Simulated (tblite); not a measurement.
**Run report: C4H10O2Si2, geometry relaxation (part 1 of 2)**

- system: C4H10O2Si2
- method: GFN2-xTB geometry optimisation, gas phase (tblite 0.8.0)

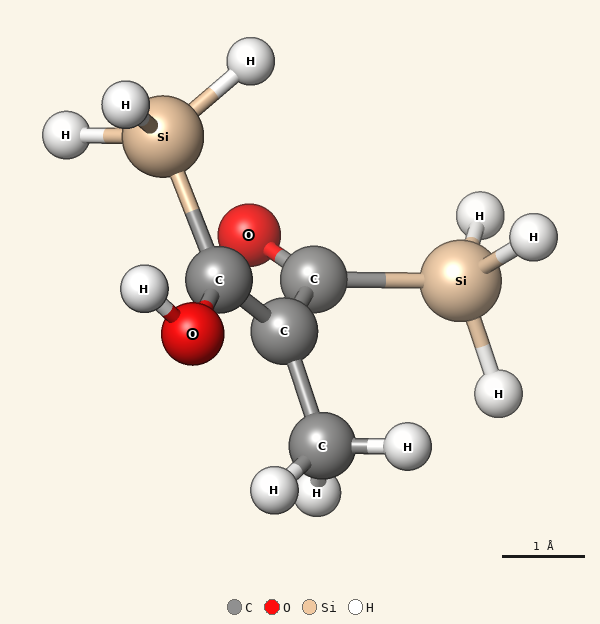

The input geometry (ball-and-stick view, seen at a tilt). Bond lengths as drawn: C–C 1.35 to 1.50 Å, C–H 1.09 to 1.10 Å, C–O 1.22 to 1.40 Å, C–Si 1.89 to 1.90 Å, H–O 0.97 Å and H–Si 1.49 Å.

The input
```
{"job": {"xc": "GFN2-xTB", "basis": "xTB", "kind": "relax"}, "charge": 0, "multiplicity": 1}
C     -1.020000    -1.592300    -0.631500
C     -0.142100    -0.533500    -0.030900
C     -0.827800     0.578700     0.688500
O     -0.553000     0.937400     1.816700
Si    -2.226800     1.522000    -0.172700
C      1.207200    -0.630400    -0.040700
O      1.785800    -1.714900    -0.712600
Si     2.415400     0.622500     0.726900
H     -1.873300    -1.807600     0.027900
H     -0.515400    -2.542800    -0.781000
H     -1.413500    -1.259000    -1.602900
H     -1.784500     2.015700    -1.511600
H     -2.716500     2.703300     0.601100
H     -3.391200     0.634100    -0.434300
H      2.753000    -1.672300    -0.625100
H      2.535300     0.421100     2.199100
H      2.021900     2.005400     0.351000
H      3.736600     0.319000     0.120500
```

The first line tells a small driver script what to run in tblite; the rest is the geometry in Å.

Launch command:
```bash
OMP_NUM_THREADS=1 python <driver script> task.json out
```

The program's output
```
step      E/eV     max force
  0    -685.73650    1.520
  1    -685.81096    0.720
  2    -685.84776    0.637
  3    -685.86319    0.561
  4    -685.87919    0.491
  5    -685.90199    0.412
  6    -685.91759    0.430
  7    -685.94081    0.539
  8    -685.96777    0.542
  9    -686.00050    0.489
 10    -686.03615    0.524
 11    -686.07779    0.584
 12    -686.12092    0.562
 13    -686.15638    0.460
 14    -686.17567    1.102
 15    -686.19729    0.439
 16    -686.21321    0.277
 17    -686.23563    0.287
 18    -686.24845    0.305
 19    -686.26623    0.201
 20    -686.27381    0.167
 21    -686.28175    0.221
 22    -686.29194    0.340
 23    -686.30602    0.364
 24    -686.31908    0.289
 25    -686.32846    0.232
 26    -686.33607    0.263
 27    -686.34422    0.289
 28    -686.35254    0.339
 29    -686.36059    0.233
 30    -686.36861    0.238
 31    -686.37702    0.283
 32    -686.38664    0.297
 33    -686.39849    0.306
 34    -686.41046    0.302
 35    -686.42174    0.257
 36    -686.43252    0.231
 37    -686.44289    0.258
 38    -686.45319    0.341
 39    -686.46281    0.313
 40    -686.47019    0.197
 41    -686.47489    0.164
 42    -686.47742    0.164
 43    -686.48019    0.168
 44    -686.48315    0.117
 45    -686.48944    0.165
 46    -686.49282    0.165
 47    -686.49721    0.136
 48    -686.49978    0.115
 49    -686.50190    0.120
 50    -686.50394    0.110
 51    -686.50574    0.076
 52    -686.50707    0.079
 53    -686.50833    0.089
 54    -686.50984    0.106
 55    -686.51161    0.121
 56    -686.51330    0.096
 57    -686.51451    0.074
 58    -686.51529    0.067
 59    -686.51592    0.076
 60    -686.51659    0.077
 61    -686.51735    0.065
 62    -686.51824    0.081
 63    -686.51912    0.100
 64    -686.51986    0.093
 65    -686.52049    0.063
 66    -686.52111    0.066
 67    -686.52179    0.072
 68    -686.52241    0.063
 69    -686.52285    0.055
 70    -686.52316    0.041
 71    -686.52349    0.055
 72    -686.52395    0.062
 73    -686.52457    0.089
 74    -686.52528    0.094
 75    -686.52589    0.066
 76    -686.52634    0.049
 77    -686.52672    0.045
 78    -686.52710    0.052
 79    -686.52743    0.038
 80    -686.52764    0.037
 81    -686.52777    0.033
 82    -686.52788    0.025
 83    -686.52799    0.020
 84    -686.52808    0.024
 85    -686.52814    0.021
 86    -686.52820    0.018
 87    -686.52827    0.018
 88    -686.52834    0.017
 89    -686.52840    0.021
 90    -686.52846    0.020
 91    -686.52854    0.025
 92    -686.52865    0.034
 93    -686.52878    0.032
 94    -686.52888    0.023
 95    -686.52896    0.030
 96    -686.52904    0.032
 97    -686.52917    0.038
 98    -686.52935    0.044
 99    -686.52954    0.032
100    -686.52970    0.028
101    -686.52985    0.029
102    -686.53005    0.040
103    -686.53030    0.044
104    -686.53054    0.039
105    -686.53071    0.029
106    -686.53086    0.039
107    -686.53106    0.058
108    -686.53130    0.061
109    -686.53154    0.040
110    -686.53170    0.031
111    -686.53182    0.032
112    -686.53197    0.044
113    -686.53223    0.043
114    -686.53252    0.045
115    -686.53279    0.044
116    -686.53304    0.033
117    -686.53327    0.033
118    -686.53348    0.033
119    -686.53370    0.039
120    -686.53397    0.041
121    -686.53424    0.059
122    -686.53444    0.052
123    -686.53474    0.028
124    -686.53492    0.027
125    -686.53501    0.028
126    -686.53512    0.029
127    -686.53522    0.031
128    -686.53533    0.026
129    -686.53542    0.022
130    -686.53550    0.023
131    -686.53559    0.022
132    -686.53567    0.027
133    -686.53574    0.023
134    -686.53580    0.018
135    -686.53586    0.016
136    -686.53589    0.015
137    -686.53592    0.013
138    -686.53594    0.010
139    -686.53596    0.010
140    -686.53597    0.007
141    -686.53598    0.006
142    -686.53599    0.005
143    -686.53599    0.005
144    -686.53600    0.005
145    -686.53600    0.008
146    -686.53601    0.008
147    -686.53602    0.007
148    -686.53602    0.005
149    -686.53603    0.006
150    -686.53603    0.006
151    -686.53604    0.006
152    -686.53604    0.005
153    -686.53605    0.005
154    -686.53605    0.005
155    -686.53606    0.006
156    -686.53606    0.006
157    -686.53607    0.005
158    -686.53607    0.006
159    -686.53608    0.006
160    -686.53608    0.005
161    -686.53608    0.004
162    -686.53609    0.004
163    -686.53609    0.008
164    -686.53610    0.010
165    -686.53611    0.009
166    -686.53611    0.005
167    -686.53612    0.006
168    -686.53613    0.008
169    -686.53613    0.009
170    -686.53614    0.008
171    -686.53614    0.006
172    -686.53615    0.005
173    -686.53616    0.007
174    -686.53616    0.008
175    -686.53617    0.007
176    -686.53617    0.006
177    -686.53618    0.007
178    -686.53619    0.009
179    -686.53620    0.010
180    -686.53621    0.009
181    -686.53622    0.009
182    -686.53623    0.009
183    -686.53625    0.012
184    -686.53626    0.011
185    -686.53628    0.007
186    -686.53629    0.007
187    -686.53631    0.009
188    -686.53632    0.011
189    -686.53635    0.011
190    -686.53636    0.011
191    -686.53637    0.009
192    -686.53638    0.007
193    -686.53640    0.006
194    -686.53641    0.009
195    -686.53642    0.014
196    -686.53644    0.014
197    -686.53645    0.009
198    -686.53647    0.009
199    -686.53648    0.008
200    -686.53648    0.011
201    -686.53649    0.009
202    -686.53650    0.008
203    -686.53650    0.005
204    -686.53650    0.003
205    -686.53651    0.004
206    -686.53651    0.004
207    -686.53651    0.004
208    -686.53651    0.003
209    -686.53652    0.002
```

Trajectory as extended XYZ (Å, eV, eV/Å), 12 frames, from step=0 to step=209
```
18
Properties=species:S:1:pos:R:3:forces:R:3 step=0 energy=-685.73650
C    -1.0200   -1.5923   -0.6315   -0.7250   0.0780  -0.1680
C    -0.1421   -0.5335   -0.0309    0.4480  -0.0950   0.5570
C    -0.8278    0.5787    0.6885    0.1970  -0.5040  -0.4270
O    -0.5530    0.9374    1.8167    0.6470  -0.0550   0.1830
Si   -2.2268    1.5220   -0.1727   -1.1110   0.6390  -0.8170
C     1.2072   -0.6304   -0.0407    0.1380  -0.4430  -0.2600
O     1.7858   -1.7149   -0.7126   -0.0930   0.6440   0.4650
Si    2.4154    0.6225    0.7269   -0.1800   0.3400   0.4260
H    -1.8733   -1.8076    0.0279    0.1450   0.2390  -0.1650
H    -0.5154   -2.5428   -0.7810    0.3640   0.2120  -0.0190
H    -1.4135   -1.2590   -1.6029    0.0610  -0.0770   0.2380
H    -1.7845    2.0157   -1.5116    0.0320  -0.2140   0.4330
H    -2.7165    2.7033    0.6011    0.3550  -0.5510  -0.1450
H    -3.3912    0.6341   -0.4343    0.3230   0.1410   0.1440
H     2.7530   -1.6723   -0.6251   -0.4330   0.0230  -0.0620
H     2.5353    0.4211    2.1991   -0.0710   0.0600  -0.5510
H     2.0219    2.0054    0.3510    0.0830  -0.4320   0.1400
H     3.7366    0.3190    0.1205   -0.1790  -0.0040   0.0290
18
Properties=species:S:1:pos:R:3:forces:R:3 step=19 energy=-686.26623
C    -1.0821   -1.5843   -0.6789    0.0680   0.0920  -0.0230
C    -0.1878   -0.6028    0.0134    0.0480  -0.0300   0.1340
C    -0.6808    0.6016    0.6074   -0.1170   0.0430  -0.0990
O     0.0415    1.2684    1.3658    0.0750  -0.1110  -0.0090
Si   -2.2379    1.4507   -0.1196    0.0400  -0.0700  -0.0430
C     1.1651   -0.6995    0.0347    0.0570   0.0290  -0.1380
O     1.7623   -1.7114   -0.6127    0.0210  -0.1930  -0.0510
Si    2.1918    0.6678    0.8601    0.0400   0.0030  -0.0850
H    -1.9539   -1.8168   -0.0704    0.0570  -0.0550  -0.0080
H    -0.5105   -2.4855   -0.8874   -0.0980  -0.0470   0.0530
H    -1.4237   -1.1756   -1.6262   -0.0880   0.0340  -0.1040
H    -1.7130    1.8456   -1.4383   -0.0910   0.1210   0.0690
H    -2.5996    2.5815    0.7311    0.0100  -0.0740  -0.0590
H    -3.3514    0.5326   -0.3804    0.0390   0.0430   0.1610
H     2.7219   -1.5952   -0.6459    0.0000   0.1190   0.1290
H     2.4278    0.3978    2.2698   -0.1280   0.0190   0.0090
H     1.9218    2.0154    0.3889    0.1340   0.0430  -0.0930
H     3.4998    0.3159    0.1770   -0.0670   0.0320   0.1570
18
Properties=species:S:1:pos:R:3:forces:R:3 step=38 energy=-686.45319
C    -1.0870   -1.5780   -0.7827   -0.0470  -0.0690   0.0000
C    -0.1262   -0.5993   -0.1787   -0.1340  -0.0270  -0.0050
C    -0.5939    0.6255    0.3528    0.0070   0.0620  -0.0270
O     0.2021    1.3803    0.9673    0.1120   0.0340   0.0840
Si   -2.2667    1.4419   -0.0131   -0.0520  -0.0130  -0.1050
C     1.2272   -0.7149   -0.0666   -0.1290  -0.0490  -0.0520
O     1.9134   -1.7420   -0.5497    0.0130   0.0130  -0.0220
Si    2.0722    0.7130    0.8585    0.3370  -0.0360  -0.0400
H    -1.8961   -1.7737   -0.0776    0.0380  -0.0490  -0.0330
H    -0.5749   -2.5133   -0.9945    0.0090   0.0230  -0.0600
H    -1.5410   -1.1990   -1.7018    0.1540   0.0040   0.0650
H    -2.0503    1.9864   -1.3657   -0.1450  -0.0290   0.1060
H    -2.4645    2.5070    0.9655   -0.0300  -0.0620  -0.0260
H    -3.3356    0.4378   -0.0116   -0.0090   0.1240   0.0030
H     2.8597   -1.5651   -0.4105   -0.0250  -0.0740   0.0170
H     1.9609    0.5075    2.2994    0.0050   0.0450   0.0370
H     2.1962    1.9459    0.0853    0.0620   0.0280  -0.0350
H     3.4958    0.1464    0.6119   -0.1650   0.0760   0.0920
18
Properties=species:S:1:pos:R:3:forces:R:3 step=57 energy=-686.51451
C    -1.0357   -1.5685   -0.8406    0.0080   0.0150  -0.0140
C    -0.1141   -0.5613   -0.2224   -0.0170   0.0230  -0.0330
C    -0.5722    0.7030    0.2317    0.0120   0.0070   0.0730
O     0.2422    1.4931    0.7732   -0.0300  -0.0390  -0.0480
Si   -2.3251    1.4388    0.0388    0.0270   0.0130   0.0280
C     1.2321   -0.7147   -0.0634   -0.0360   0.0000   0.0240
O     1.8719   -1.8023   -0.4872   -0.0080   0.0450   0.0080
Si    2.1303    0.7017    0.8423   -0.0210  -0.0090  -0.0070
H    -1.8333   -1.8375   -0.1479    0.0130   0.0300  -0.0300
H    -0.4751   -2.4661   -1.0899    0.0080   0.0120  -0.0100
H    -1.4867   -1.1729   -1.7502   -0.0250  -0.0030   0.0180
H    -2.3758    2.0409   -1.2968   -0.0040  -0.0250   0.0070
H    -2.4591    2.4594    1.0767    0.0000  -0.0510  -0.0370
H    -3.3685    0.4169    0.1564    0.0500   0.0020   0.0040
H     2.8204   -1.6947   -0.3165    0.0030  -0.0300   0.0470
H     1.8377    0.6927    2.2739    0.0360  -0.0050   0.0050
H     2.4026    1.8446   -0.0224    0.0050   0.0290  -0.0290
H     3.4996    0.0332    0.8326   -0.0210  -0.0150  -0.0070
```

Timing: the GFN2-xTB geometry optimisation behind this (18 atoms in its input) took 1.7 s of wall time on one thread of Arm Neoverse V1. The host was shared, so the time is rough.
